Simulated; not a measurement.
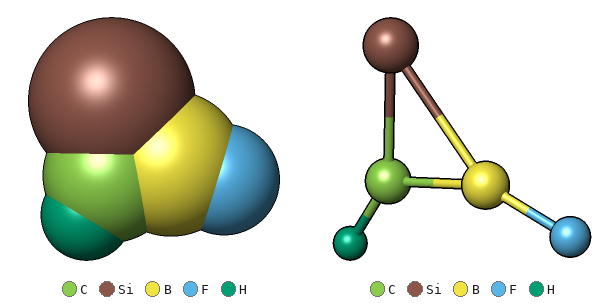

The same structure drawn twice, from different directions.

Charge 0, doublet. The geometry was computed by an optimisation with PBE0-D4/def2-TZVP. No frequency run is at hand to confirm it as a minimum.

Question: Count the atoms of each element.

Answer: CHBFSi, 5 atoms: 1 carbon, 1 hydrogen, 1 boron, 1 fluorine and 1 silicon.

Question: How many sets of symmetry-equivalent atoms are there?

Answer: 5: 1 C, 1 Si, 1 B, 1 F, 1 H.

Question: How many bonds of each kind are drawn?

Answer: 1 C–Si, 1 B–Si, 1 C–H, 1 B–F, 1 C–B. Sticks follow a distance rule.

Question: What is the point group of this geometry?

Answer: Cs.

More results for the same structure follow; atom numbers are the same in all pictures, views and colours differ.

Shape

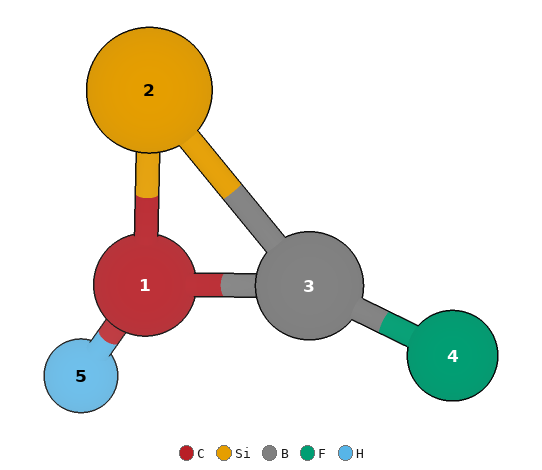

Numbered structure. No frequency run is at hand to confirm it as a minimum.

Give the bond lengths.

| bond | length (Å) |
| --- | --- |
| C1–Si2 | 1.751 |
| C1–B3 | 1.460 |
| C1–H5 | 1.085 |
| Si2–B3 | 2.029 |
| B3–F4 | 1.303 |

Dipole moment

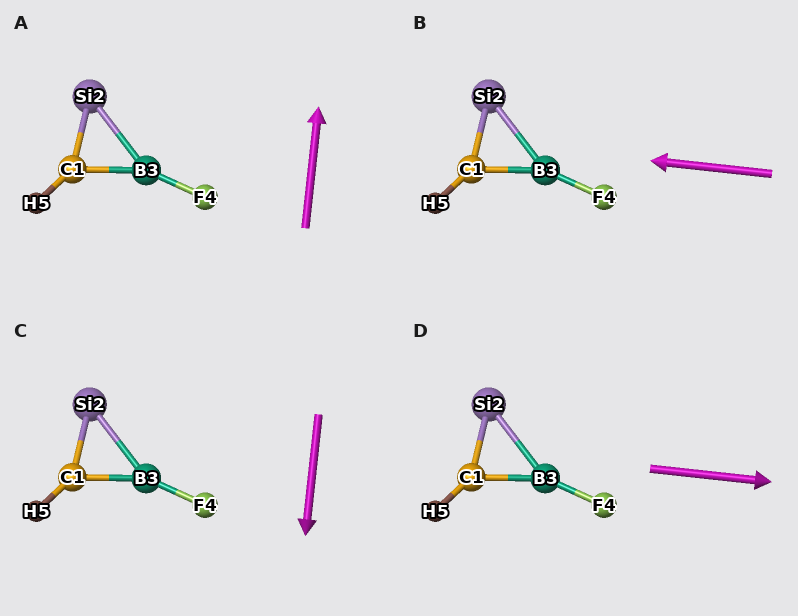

The same molecule four times, each with an arrow. No frequency run is at hand to confirm it as a minimum. Level of theory: UKS PBE0-D4/def2-TZVP.

Question: Which arrow points along the dipole moment, from the negative to the positive end?

Answer: B. The dipole moment is 0.87 D; it points from the side of F4 to the side of H5 (the outermost atoms at the two ends).

Electronic properties

No frequency run is at hand to confirm it as a minimum. Level of theory: UKS PBE0-D4/def2-TZVPP.

Computed properties:

- HOMO energy (Kohn–Sham orbital): −6.52 eV
- ⟨S²⟩ of the determinant: 0.762

Charges

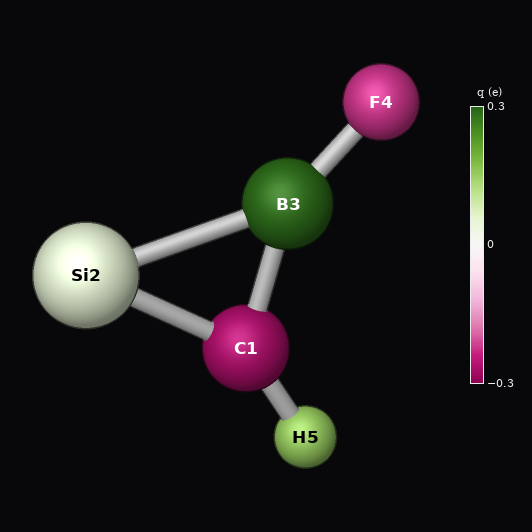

Atoms are coloured by their Mulliken charges. No frequency run is at hand to confirm it as a minimum. Properties computed with UKS PBE0-D4/def2-TZVP.

Question: Which atom carries the highest charge (most positive or least negative)?

Answer: B3 (0.29 e).

Question: And the lowest?

Answer: C1 (−0.26 e).

List the Mulliken charges.

| atom | value (e) |
| --- | --- |
| C1 | −0.26 |
| Si2 | 0.05 |
| B3 | 0.29 |
| F4 | −0.22 |
| H5 | 0.15 |

Mulliken values depend strongly on the basis set and can even reverse the polarity of a bond.

Wall time of the runs with 5 atoms in the input: PBE0-D4/def2-TZVPP, 2.9 s; PBE0-D4/def2-TZVP, 23 s. They ran on 2 threads of Arm Neoverse V2. Launch command: `dft run in.yaml --threads 2 --pin off --events-out ev --progress --plain --max-ram 4352MiB`. The times give a sense of scale, and aren't a controlled comparison. The hosts were shared, and the program was a development build.
